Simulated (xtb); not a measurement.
# BSi2NH5Cl (SMILES BN1[SiH2][SiH]1Cl): a chain of runs

Wanted: a structure relaxation (GFN1-xTB), then the harmonic vibrations of BSi2NH5Cl. 

The results are computed with xtb 6.7.1.

4 further runs of the same task are left out: 1 that didn't finish, 3 set aside as unsound or not needed.

**1. The molecule**

The species is BSi2NH5Cl (10 atoms), meant as a singlet with charge 0. As SMILES, `BN1[SiH2][SiH]1Cl`. The shape comes from a force field and isn't a relaxed structure. The run starts from this shape.

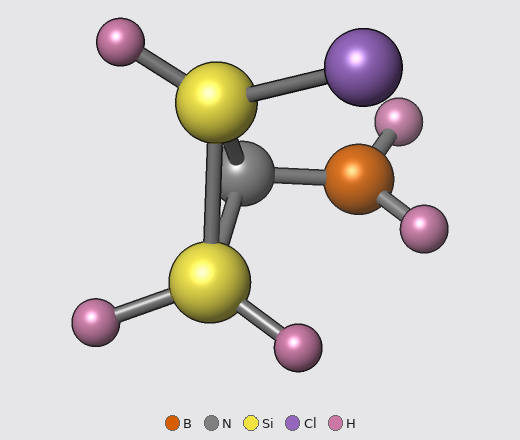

Viewed from a chosen angle; boron orange, nitrogen grey, silicon yellow, chlorine purple, hydrogen pink.

**2. A geometry optimisation at GFN1-xTB (GBSA h2o) (run 1)**

Contents of .CHRG:

```
0
```

Contents of .UHF:

```
0
```

Contents of struc.tmol:

```
$coord
     -1.508568365289      2.003109692103      1.479844528194  b
      0.967161830583      0.804267438641      1.184858280140  n
      0.509092217974     -2.552453076532      0.836392782759  si
      1.748563583116      0.227523025405     -2.113280725169  si
     -1.373641919990      0.936926212589     -4.652883664054  cl
     -1.693194607665      4.264167000218      2.058478667555  h
     -3.467836411301      1.043128820793      0.986437037055  h
     -2.014637021464     -3.341602706176      0.888927169024  h
      2.695316371554     -3.907764653114      2.091737847348  h
      4.294780563437      0.426133241103     -2.754842744479  h
$end
```

On the command line:

```console
xtb struc.tmol -o vtight --gbsa h2o --gfn 1 > out.txt 2> xtb.err
```

Standard output:

```text
* xtb version 6.7.1
   ID    Z sym.   atoms
    1    5 b      1
    2    7 n      2
    3   14 si     3, 4
    4   17 cl     5
    5    1 h      6-10

           -------------------------------------------------
          |                Calculation Setup                |
           -------------------------------------------------

          program call               : xtb struc.tmol -o vtight --gbsa h2o --gfn 1
          coordinate file            : struc.tmol
          omp threads                :                     1

           -------------------------------------------------
          |                 G F N 1 - x T B                 |
           -------------------------------------------------

      * Hamiltonian:
        H0-scaling (s, p, d)           1.850000    2.250000    2.000000
        zeta-weighting                 0.000000
      * Dispersion:
        s8                             2.400000
        a1                             0.630000
        a2                             5.000000
        s9                             0.000000
      * Repulsion:
        kExp                           1.500000
        rExp                           1.000000
      * Coulomb:
        alpha                          2.000000
        third order                    atomic
        anisotropic                    false
      * Halogen bond correction:
        rad-scale                      1.300000
        damping                        0.440000

      * Solvation model:               GBSA
        Solvent                        h2o
        Parameter file                 internal GFN1-xTB/GBSA
        Dielectric constant                7.8500E+01
        Reference state                gsolv [1 M gas/solution]
        Free energy shift                  2.0755E-03 Eh       1.3024E+00 kcal/mol
        Temperature                        2.9815E+02 K
        Density                            9.9800E-01 kg/L
        Solvent mass                       1.8000E+01 g/mol
        Interaction kernel             Still
        Born radius scaling (c1)           1.5808E+00
        Born radii integrator          GBOBC
        Born offset                        1.3596E-02 a0       2.5692E-02 AA
        H-bond correction              true
        Ion screening                  false
        Surface tension                    1.0000E-05 Eh       1.5569E+01 dyn/cm
        Grid points                               230 per atom

          ...................................................
          :                      SETUP                      :
          :.................................................:
          :  # basis functions                  48          :
          :  # atomic orbitals                  45          :
          :  # shells                           23          :
          :  # electrons                        28          :
          :  # halogen bonds                     1          :
          :  max. iterations                   250          :
          :  Hamiltonian                  GFN1-xTB          :
          :  restarted?                      false          :
          :  GBSA solvation                   true          :
          :  PC potential                    false          :
          :  electronic temp.          300.0000000     K    :
          :  accuracy                    1.0000000          :
          :  -> integral cutoff          0.2500000E+02      :
          :  -> integral neglect         0.1000000E-07      :
          :  -> SCF convergence          0.1000000E-05 Eh   :
          :  -> wf. convergence          0.2000000E-04 e    :
          :  Broyden damping             0.4000000          :
          :  net charge                          0          :
          :  unpaired electrons                  0          :
          ...................................................

 iter      E             dE          RMSdq      gap      omega  full diag
   1    -15.3280287 -0.153280E+02  0.730E+00    3.26       0.0  T
   2    -15.3435973 -0.155686E-01  0.422E+00    3.11       1.0  T
   3    -15.3428096  0.787711E-03  0.988E-01    2.49       1.0  T
[... 8 lines of this table left out ...]
  12    -15.3474538 -0.160787E-09  0.449E-05    2.88     704.8  T

   *** convergence criteria satisfied after 12 iterations ***

         #    Occupation            Energy/Eh            Energy/eV
      -------------------------------------------------------------
         1        2.0000           -0.9043604             -24.6089
       ...           ...                  ...                  ...
         8        2.0000           -0.4790969             -13.0369
         9        2.0000           -0.4730467             -12.8723
        10        2.0000           -0.4650537             -12.6548
[... 8 lines of this table left out ...]
        19                         -0.1773849              -4.8269
       ...                                ...                  ...
        45                          1.9441828              52.9039
      -------------------------------------------------------------
                  HL-Gap            0.1059057 Eh            2.8818 eV
             Fermi-level           -0.2974397 Eh           -8.0937 eV

[... 12 lines left out ...]
         :: total energy             -15.241919350066 Eh    ::
[... 44 lines left out ...]
          :   energy convergence         0.1000000E-06 Eh   :
          :   grad. convergence          0.2000000E-03 Eh/α :
[... 26 lines left out ...]
 * total energy  :   -15.2419194 Eh     change       -0.1154099E-10 Eh
[... 16 lines left out ...]
 * total energy  :   -15.2705669 Eh     change       -0.2864756E-01 Eh
[... 16 lines left out ...]
 * total energy  :   -15.2819430 Eh     change       -0.1137606E-01 Eh
[... 16 lines left out ...]
 * total energy  :   -15.2882810 Eh     change       -0.6338019E-02 Eh
[... 16 lines left out ...]
 * total energy  :   -15.2941929 Eh     change       -0.5911959E-02 Eh
[... 16 lines left out ...]
 * total energy  :   -15.2994562 Eh     change       -0.5263295E-02 Eh
[... 16 lines left out ...]
 * total energy  :   -15.3038793 Eh     change       -0.4423043E-02 Eh
[... 16 lines left out ...]
 * total energy  :   -15.3073181 Eh     change       -0.3438797E-02 Eh
[... 16 lines left out ...]
 * total energy  :   -15.3087033 Eh     change       -0.1385201E-02 Eh
[... 16 lines left out ...]
 * total energy  :   -15.3072499 Eh     change        0.1453378E-02 Eh
[... 16 lines left out ...]
 * total energy  :   -15.3095928 Eh     change       -0.2342879E-02 Eh
[... 16 lines left out ...]
 * total energy  :   -15.3091416 Eh     change        0.4511752E-03 Eh
[... 16 lines left out ...]
 * total energy  :   -15.3099557 Eh     change       -0.8141330E-03 Eh
[... 16 lines left out ...]
 * total energy  :   -15.3100451 Eh     change       -0.8934192E-04 Eh
[... 18 lines left out ...]
 * total energy  :   -15.3105459 Eh     change       -0.5007967E-03 Eh
[... 18 lines left out ...]
 * total energy  :   -15.3107295 Eh     change       -0.1836333E-03 Eh
[... 18 lines left out ...]
 * total energy  :   -15.3110552 Eh     change       -0.3256807E-03 Eh
[... 16 lines left out ...]
 * total energy  :   -15.3113998 Eh     change       -0.3446224E-03 Eh
[... 18 lines left out ...]
 * total energy  :   -15.3115308 Eh     change       -0.1310392E-03 Eh
[... 18 lines left out ...]
 * total energy  :   -15.3116780 Eh     change       -0.1471272E-03 Eh
[... 29 lines left out ...]
 * total energy  :   -15.3117808 Eh     change       -0.1028223E-03 Eh
[... 18 lines left out ...]
 * total energy  :   -15.3120302 Eh     change       -0.2493986E-03 Eh
[... 18 lines left out ...]
 * total energy  :   -15.3121427 Eh     change       -0.1124651E-03 Eh
[... 18 lines left out ...]
 * total energy  :   -15.3122108 Eh     change       -0.6811739E-04 Eh
[... 18 lines left out ...]
 * total energy  :   -15.3122811 Eh     change       -0.7027893E-04 Eh
[... 17 lines left out ...]
 * total energy  :   -15.3123021 Eh     change       -0.2099514E-04 Eh
[... 17 lines left out ...]
 * total energy  :   -15.3123067 Eh     change       -0.4647476E-05 Eh
[... 16 lines left out ...]
 * total energy  :   -15.3123096 Eh     change       -0.2945678E-05 Eh
[... 16 lines left out ...]
 * total energy  :   -15.3123109 Eh     change       -0.1266066E-05 Eh
[... 16 lines left out ...]
 * total energy  :   -15.3123112 Eh     change       -0.2632446E-06 Eh
[... 15 lines left out ...]
 * total energy  :   -15.3123113 Eh     change       -0.1596754E-06 Eh
[... 15 lines left out ...]
 * total energy  :   -15.3123114 Eh     change       -0.6678731E-07 Eh
[... 4 lines left out ...]
   *** GEOMETRY OPTIMIZATION CONVERGED AFTER 32 ITERATIONS ***
[... 2 lines left out ...]
 total energy gain   :        -0.0703921 Eh      -44.1717 kcal/mol
[... 15 lines left out ...]
 final structure:
[... 39 lines left out ...]
          |                Final Singlepoint                |
[... 19 lines left out ...]
          :  -> SCF convergence          0.1000000E-05 Eh   :
          :  -> wf. convergence          0.2000000E-04 e    :
[... 10 lines left out ...]
   *** convergence criteria satisfied after 3 iterations ***
[... 16 lines left out ...]
 SCC (total)                   0 d,  0 h,  0 min,  0.008 sec
 SCC setup                      ...        0 min,  0.000 sec (  1.709%)
 Dispersion                     ...        0 min,  0.000 sec (  0.215%)
 classical contributions        ...        0 min,  0.000 sec (  0.117%)
 integral evaluation            ...        0 min,  0.002 sec ( 31.467%)
 iterations                     ...        0 min,  0.001 sec (  9.642%)
 molecular gradient             ...        0 min,  0.004 sec ( 55.836%)
 printout                       ...        0 min,  0.000 sec (  0.944%)

         :::::::::::::::::::::::::::::::::::::::::::::::::::::
         ::                     SUMMARY                     ::
         :::::::::::::::::::::::::::::::::::::::::::::::::::::
         :: total energy             -15.312311402052 Eh    ::
         :: total w/o Gsasa/hb       -15.316219020884 Eh    ::
         :: gradient norm              0.000104797578 Eh/a0 ::
         :: HOMO-LUMO gap              3.756085205281 eV    ::
         ::.................................................::
         :: SCC energy               -15.424412769079 Eh    ::
         :: -> electrostatic           0.022299474483 Eh    ::
         :: -> Gsolv                   0.002332354008 Eh    ::
         ::    -> Gelec               -0.001575264824 Eh    ::
         ::    -> Gsasa                0.001871089419 Eh    ::
         ::    -> Ghb                 -0.000038941227 Eh    ::
         ::    -> Gshift               0.002075470640 Eh    ::
         :: repulsion energy           0.116374324790 Eh    ::
         :: dispersion energy         -0.004272957764 Eh    ::
         :: halogen bond corr.         0.000000000000 Eh    ::
         :: add. restraining           0.000000000000 Eh    ::
         :: total charge              -0.000000000000 e     ::
         :::::::::::::::::::::::::::::::::::::::::::::::::::::

           -------------------------------------------------
          |                Property Printout                |
           -------------------------------------------------

    * Orbital Energies and Occupations

         #    Occupation            Energy/Eh            Energy/eV
      -------------------------------------------------------------
         1        2.0000           -0.9201603             -25.0388
         2        2.0000           -0.7134373             -19.4136
         3        2.0000           -0.6075028             -16.5310
[... 21 lines of this table left out ...]
        25                         -0.0537904              -1.4637
       ...                                ...                  ...
        45                          2.1363701              58.1336
      -------------------------------------------------------------
                  HL-Gap            0.1380336 Eh            3.7561 eV
             Fermi-level           -0.3170490 Eh           -8.6273 eV

  Mulliken/CM5 charges         n(s)   n(p)   n(d)
     1b     0.27511  0.07631   0.945  1.779  0.000
     2n    -0.40192 -0.49142   1.505  3.897  0.000
     3si    0.27926  0.13942   1.281  1.813  0.626
[... 6 lines of this table left out ...]
    10h    -0.04617  0.04500   1.046  0.000  0.000

Wiberg/Mayer (AO) data.
largest (>0.10) Wiberg bond orders for each atom

 ---------------------------------------------------------------------------
     #   Z sym  total        # sym  WBO       # sym  WBO       # sym  WBO
 ---------------------------------------------------------------------------
     1   5 b    3.312 --     2 n    1.229     6 h    0.962     7 h    0.961
     2   7 n    3.450 --     1 b    1.229     3 si   1.138     4 si   0.999
     3  14 si   4.198 --     2 n    1.138     4 si   1.038     9 h    0.914
                             8 h    0.912
     4  14 si   4.528 --     5 cl   1.431     3 si   1.038     2 n    0.999
                            10 h    0.902
     5  17 cl   1.532 --     4 si   1.431
     6   1 h    0.995 --     1 b    0.962
     7   1 h    0.995 --     1 b    0.961
     8   1 h    0.994 --     3 si   0.912
     9   1 h    0.994 --     3 si   0.914
    10   1 h    0.998 --     4 si   0.902
 ---------------------------------------------------------------------------

Topologies differ in total number of bonds
Writing topology from bond orders to xtbtopo.mol

 dipole moment from electron density (au)
     X       Y       Z
   0.7407  -0.8020  -0.3169  total (Debye):    2.889

           -------------------------------------------------
          |                Geometry Summary                 |
           -------------------------------------------------

      molecular mass/u    :      121.4813700
   center of mass at/Å    :        0.1452951      -0.1151843      -0.9991394
  moments of inertia/u·Å² :        0.1254374E+03   0.3177813E+03   0.3953796E+03
rotational constants/cm⁻¹ :        0.1343908E+00   0.5304791E-01   0.4263658E-01

 * 9 selected distances

     #   Z          #   Z                                           value/Å
     1   5 b        2   7 n                                       1.4280736
     2   7 n        3  14 si                                      1.8098695
     3  14 si       4  14 si                                      2.2534422 (max)
     4  14 si       5  17 cl                                      2.0124418
     1   5 b        6   1 h                                       1.1920560 (min)
     1   5 b        7   1 h                                       1.1921890
     3  14 si       8   1 h                                       1.4574148
     3  14 si       9   1 h                                       1.4563177
     4  14 si      10   1 h                                       1.4527857

 * 6 distinct bonds (by element types)

   Z      Z             #   av. dist./Å        max./Å        min./Å
   1 H    5 B           2     1.1921225     1.1921890     1.1920560
   5 B    7 N           1     1.4280736     1.4280736     1.4280736
   1 H   14 Si          3     1.4555060     1.4574148     1.4527857
   7 N   14 Si          1     1.8098695     1.8098695     1.8098695
  14 Si  14 Si          1     2.2534422     2.2534422     2.2534422
  14 Si  17 Cl          1     2.0124418     2.0124418     2.0124418

optimized geometry written to: xtbopt.tmol

           -------------------------------------------------
          | TOTAL ENERGY              -15.312311402052 Eh   |
          | GRADIENT NORM               0.000104797578 Eh/α |
          | HOMO-LUMO GAP               3.756085205281 eV   |
           -------------------------------------------------

------------------------------------------------------------------------
------------------------------------------------------------------------
 total:
 * wall-time:     0 d,  0 h,  0 min,  0.294 sec
 *  cpu-time:     0 d,  0 h,  0 min,  0.294 sec
 * ratio c/w:     1.000 speedup
 SCF:
 * wall-time:     0 d,  0 h,  0 min,  0.010 sec
 *  cpu-time:     0 d,  0 h,  0 min,  0.010 sec
 * ratio c/w:     0.997 speedup
 ANC optimizer:
 * wall-time:     0 d,  0 h,  0 min,  0.279 sec
 *  cpu-time:     0 d,  0 h,  0 min,  0.279 sec
 * ratio c/w:     1.000 speedup
```

Standard error:

```text
normal termination of xtb
```

Run time: 0.32 s. Hardware: 1 thread of Intel Xeon 6975P-C (Granite Rapids), shared host.

Steps, from the record of the run:

| step | energy from the first frame kept (eV) |
| --- | --- |
| 0 | 0.0000 |
| 2 | -1.0891 |
| 4 | -1.4224 |
| 6 | -1.6860 |
| 8 | -1.8173 |
| 10 | -1.8415 |
| 12 | -1.8514 |
| 14 | -1.8674 |
| 16 | -1.8813 |
| 18 | -1.8942 |
| 20 | -1.9010 |
| 22 | -1.9109 |
| 24 | -1.9146 |
| 26 | -1.9153 |
| 28 | -1.9155 |
| 30 | -1.9155 |
| 31 | -1.9155 |

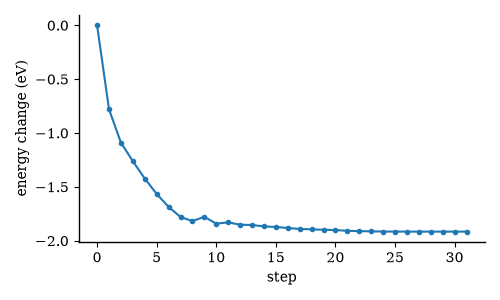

Energy along the run.

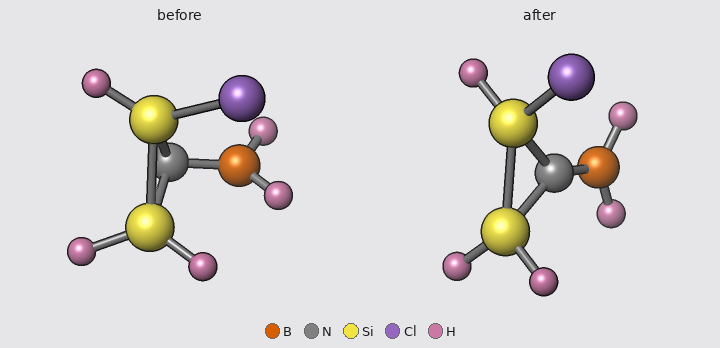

Before and after, at one scale.

After the run. Bond lengths: B1–N2 1.428 Å, N2–Si3 1.810 Å, N2–Si4 1.855 Å, Si3–Si4 2.253 Å, Si4–Cl5 2.012 Å, B1–H6 1.192 Å, B1–H7 1.192 Å, Si3–H8 1.457 Å, Si3–H9 1.456 Å, Si4–H10 1.453 Å. Some angles: B1–N2–Si3 142.6°, B1–N2–Si4 141.5°, Si3–N2–Si4 75.9°, N2–Si3–Si4 53.0°, N2–Si4–Si3 51.2°, N2–Si4–Cl5 116.7°, Si3–Si4–Cl5 128.0°, N2–B1–H6 120.4°, N2–B1–H7 120.5°, N2–Si3–H8 113.8°.

[end of part 1 of 2]
